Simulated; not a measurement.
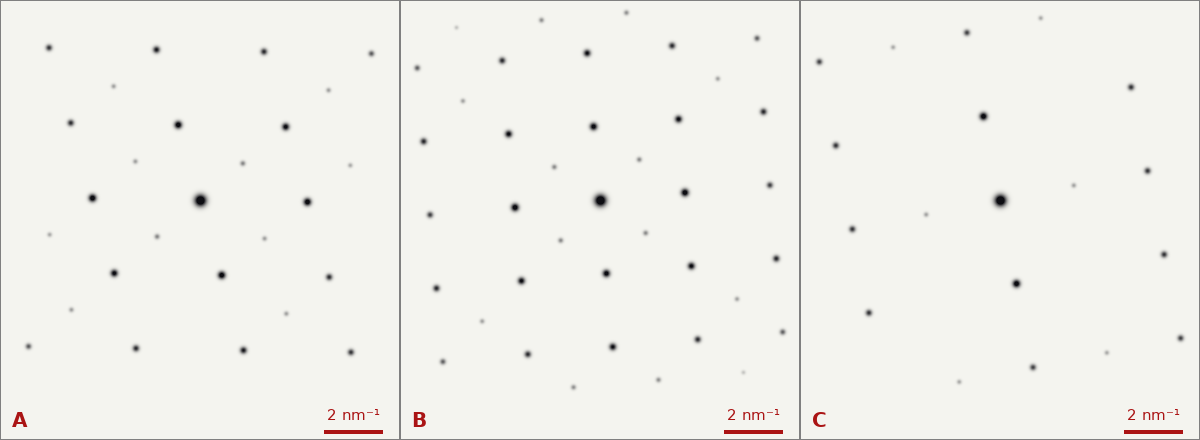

Simulated selected-area electron diffraction patterns (120 kV, kinematic approximation, thin crystal, B = 0.5 Å² for all atoms).

All three come from FrO, space group Immm (No. 71), a = 4.36 Å, b = 6.70 Å, c = 7.75 Å. Structure: the geometry relaxed at fixed volume with DFT PBEsol, scalar-relativistic, plane waves, PAW; the starting structure was generated, so it need not be a known form of this composition.

```
Fr O
1.0
     4.35621    0.00000    0.00000
     0.00000    6.70091    0.00000
     0.00000    0.00000    7.75259
Fr O
4 4
Direct
  0.00000 0.00000 0.25667
  0.00000 0.00000 0.74333
  0.50000 0.50000 0.75667
  0.50000 0.50000 0.24333
  0.50000 0.11128 0.50000
  0.50000 0.88872 0.50000
  0.00000 0.61128 0.00000
  0.00000 0.38872 0.00000
```

Question: Assign the zone axes [100], [101], [111] to A, B and C.

Answer: A is [111]: oblique net of 0 -1 1 at d = 5.07 Å and -1 0 1 (weak) at d = 3.80 Å, at 71.3°. B is [100]: centred rectangular net of 0 1 -1 at d = 5.07 Å and 0 1 1 at d = 5.07 Å, at 81.7°. C is [101]: rectangular net of 1 0 -1 (weak) at d = 3.80 Å and 0 2 0 at d = 3.35 Å, at 90.0°.

Timing: the PBEsol fixed-volume relaxation behind this (4 atoms in its input) needed 39 s of wall time on 4 threads (processor not recorded). The program was a development build.
